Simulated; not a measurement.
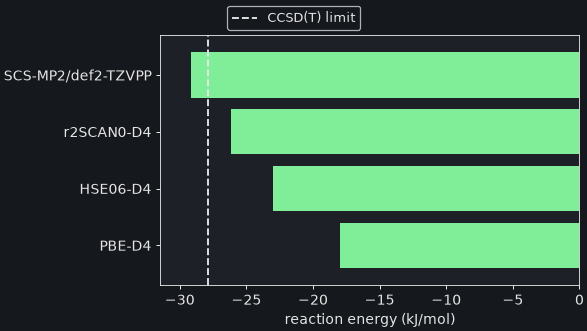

Electronic reaction energy of CH₆S₂Si (CSS[SiH3]) → CH₆S₂Si (SC[SiH2]S) (SMILES in brackets) at several levels (functionals in def2-TZVPP unless a basis is named), isolated molecules at PBE0-D4 triple-zeta geometries, minima by their frequencies, no zero-point or thermal terms. The line is frozen-core CCSD(T) at the basis limit (MP2 extrapolated from triple and quadruple zeta, plus CCSD(T) less MP2 in a smaller set). The distance of SCS-MP2/def2-TZVPP to the limit includes basis error. The limit lies 4.5 kJ/mol from CCSD(T)/def2-TZVPP, so the line itself is uncertain by a part of that.

> What do zero-point energy and temperature add?

Zero-point change −5.1 kJ/mol; at 298.15 K and 1 bar the CCSD(T) limit plus thermal terms gives an enthalpy of reaction of −33.1 and a free energy of −32.7 kJ/mol (harmonic PBE0-D4 modes, ideal gas).

> Which level comes closest to the line (CCSD(T) limit), and which misses most?

Closest SCS-MP2/def2-TZVPP (−29.1 kJ/mol), against −27.8 kJ/mol; farthest PBE-D4 (−17.9 kJ/mol).

Caveats: one conformer of each flexible molecule.
